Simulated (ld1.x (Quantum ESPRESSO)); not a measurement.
# An RRKJ potential for Cr, from input to tests

Aim: build the potential from the settings below, then test how well it stands in for the atom: other configurations, scattering, ghost states and the plane-wave cutoff that it needs.

The numbers are computed with ld1.x (Quantum ESPRESSO) 7.5 (PBE, scalar-relativistic, spin-unpolarised reference atom).

## (1) The design

The settings as typed:

| Quantity | Value |
| --- | --- |
| element | chromium (Cr, Z = 24) |
| type | norm-conserving RRKJ (Kleinman–Bylander form) |
| frozen core | [Ar] |
| valence charge | 6 |
| reference configuration | 3d5 4s1 4p0 |
| partial waves | 4s (bound): rc 2.70 bohr; 4p (bound, empty): rc 3.65 bohr; 3d (bound): rc 1.20 bohr |
| local potential | all-electron potential smoothed inside 1.50 bohr (lloc = -1) |
| core correction | a·sin(br)/r model core inside 1.15 bohr |

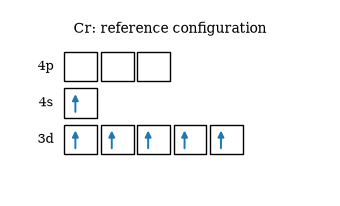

The outer shells as boxes. The arrows follow Hund's rule for the drawing; the calculation itself is spin-unpolarised.

## (2) The generation run

Cr.in

```
 &input
   title='Cr', zed=24., rel=1, dft='PBE', iswitch=3,
   config='[Ar] 3d5 4s1 4p0',
   nld=3, rlderiv=3.95, eminld=-2.0, emaxld=5.0, deld=0.02
 /
 &inputp
   pseudotype=2, tm=.false., rho0=0.001, lloc=-1, rcloc=1.50,
   nlcc=.true., rcore=1.15,
   file_pseudopw='Cr.UPF', file_wfcaegen='ae.wfc', file_wfcncgen='nc.wfc', file_beta='beta', file_chi='chi'
 /
3
4S  1  0   1.00   0.00  2.70  2.70  0.0
4P  2  1   0.00   0.00  3.65  3.65  0.0
3D  3  2   5.00   0.00  1.20  1.20  0.0
 &test
   configts(1)='3d5 4s1 4p0'
 /
```

Started as:

```console
$ ld1.x < Cr.in > Cr.out
```

Output in Cr.out (without the banner and most projector matrices):

```text
     Program LD1 v.7.5
     --------------------------- All-electron run ----------------------------

     Cr
     scalar relativistic calculation

     atomic number is 24.00
     dft =PBE   lsd =0 sic =0 latt =0  beta=0.20 tr2=1.0E-14
     Exchange-correlation= PBE
                           (   1   4   3   4   0   0   0)
     mesh =1183 r(mesh) =  99.18097 a.u. xmin = -7.00 dx = 0.01250
     1 Ry =  13.60569312 eV, c = 137.03599908

     n l     nl                  e(Ry)          e(Ha)          e(eV)
     1 0     1S 1( 2.00)      -432.2430      -216.1215     -5880.9659
     2 0     2S 1( 2.00)       -49.0343       -24.5172      -667.1462
     2 1     2P 1( 6.00)       -41.2106       -20.6053      -560.6988
     3 0     3S 1( 2.00)        -5.4382        -2.7191       -73.9910
     3 1     3P 1( 6.00)        -3.3400        -1.6700       -45.4429
     3 2     3D 1( 5.00)        -0.2141        -0.1070        -2.9129
     4 0     4S 1( 1.00)        -0.2945        -0.1473        -4.0069
     4 1     4P 1( 0.00)        -0.0727        -0.0363        -0.9885

     final scf error:  2.9E-15 reached in  30 iterations

     Etot =   -2101.058399 Ry,   -1050.529200 Ha,  -28586.355814 eV

     Ekin =    2122.324354 Ry,    1061.162177 Ha,   28875.693865 eV
     Encl =   -5013.937674 Ry,   -2506.968837 Ha,  -68218.097330 eV
     Eh   =     887.776586 Ry,     443.888293 Ha,   12078.815786 eV
     Exc  =     -97.221665 Ry,     -48.610832 Ha,   -1322.768135 eV

     normalization and overlap integrals

     s(1S/1S) =  1.000000  <r> =   0.0636  <r2> =    0.0054  r(max) =   0.0417
     s(2S/2S) =  1.000000  <r> =   0.2931  <r2> =    0.1015  r(max) =   0.2428
     s(2P/2P) =  1.000000  <r> =   0.2598  <r2> =    0.0831  r(max) =   0.1988
     s(3S/3S) =  1.000000  <r> =   0.9019  <r2> =    0.9400  r(max) =   0.7764
     s(3P/3P) =  1.000000  <r> =   0.9660  <r2> =    1.1034  r(max) =   0.7961
     s(3D/3D) =  1.000000  <r> =   1.5165  <r2> =    3.3298  r(max) =   0.8369
     s(4S/4S) =  1.000000  <r> =   3.4357  <r2> =   13.7956  r(max) =   2.7441
     s(4P/4P) =  1.000000  <r> =   5.2574  <r2> =   33.3166  r(max) =   3.9430

     ------------------------ End of All-electron run ------------------------

     --------------------- Generating NC pseudopotential ---------------------

      Generating local potential from pseudized AE potential:
      Matching radius rcloc =   1.5000

      Local pseudo, rcloc= 1.487 Estimated cut-off energy=    11.25 Ry

      Computing core charge for nlcc:

       r > 1.16 : true rho core
       r < 1.16 : rho core = a sin(br)/r    a=   8.86  b=   2.19

      Integrated core pseudo-charge :   6.93

      Wfc   4S  rcut= 2.710  Estimated cut-off energy=        6.02 Ry
      Using 4 Bessel functions for this wfc, rho(0) = 0.001
      This function has    0 nodes for 0 < r <    2.710

      Wfc   4P  rcut= 3.658  Estimated cut-off energy=       12.92 Ry
      This function has    0 nodes for 0 < r <    3.658

      Wfc   3D  rcut= 1.188  Estimated cut-off energy=      164.21 Ry
      This function has    0 nodes for 0 < r <    1.188

     ------------------- End of pseudopotential generation -------------------

     [... the all-electron block is printed once more ...]


     Computing logarithmic derivative in   3.96782
     Computing logarithmic derivative in   3.96782
     Computing the partial wave expansion
     R is outside the sphere for l=    0 j= 0.00
     R is outside the sphere for l=    1 j= 0.00
     R is outside the sphere for l=    2 j= 0.00

     ---------------------- Testing the pseudopotential ----------------------

     Cr
     scalar relativistic calculation

     atomic number is 24.00   valence charge is  6.00
     dft =PBE   lsd =0 sic =0 latt =0  beta=0.20 tr2=1.0E-14
     mesh =1183 r(mesh) =  99.18097 xmin = -7.00 dx = 0.01250

     n l     nl             e AE (Ry)        e PS (Ry)    De AE-PS (Ry)
     3 2     3D   1( 5.00)       -0.21409       -0.21409        0.00000
     1 0     4S   1( 1.00)       -0.29450       -0.29450        0.00000
     2 1     4P   1( 0.00)       -0.07265       -0.07265        0.00000

     eps = 1.4E-15  iter =  6

     Etot =   -2101.058399 Ry,   -1050.529200 Ha,  -28586.355814 eV
     Etotps =   -29.536170 Ry,     -14.768085 Ha,    -401.860061 eV

     Ekin =      41.519745 Ry,      20.759872 Ha,     564.904903 eV
     Encl =     -57.769503 Ry,     -28.884752 Ha,    -785.994135 eV
     Ehrt =      19.365331 Ry,       9.682665 Ha,     263.478749 eV
     Ecxc =     -16.965030 Ry,      -8.482515 Ha,    -230.820987 eV
     (Ecc =      -9.436491 Ry,      -4.718246 Ha,    -128.390006 eV)
     Epseu=     -15.686712 Ry,      -7.843356 Ha,    -213.428592 eV

     ---------------------- End of pseudopotential test ----------------------
```

Run time: 1.8 s. Hardware: 1 thread of Neoverse-V2, shared host. This counts the later configuration tests of the new file too.

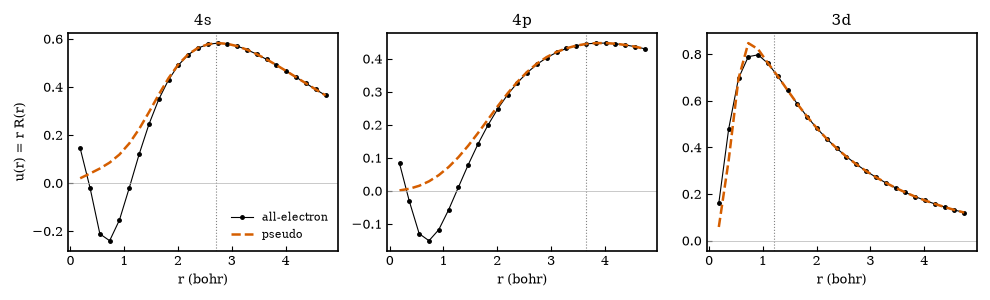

Bound waves of the atom and their pseudo partners (4s, 4p, 3d), with the matching radii dotted. The curves join 26 sampled radii, too few to resolve the innermost nodes.

[end of part 1 of 2]
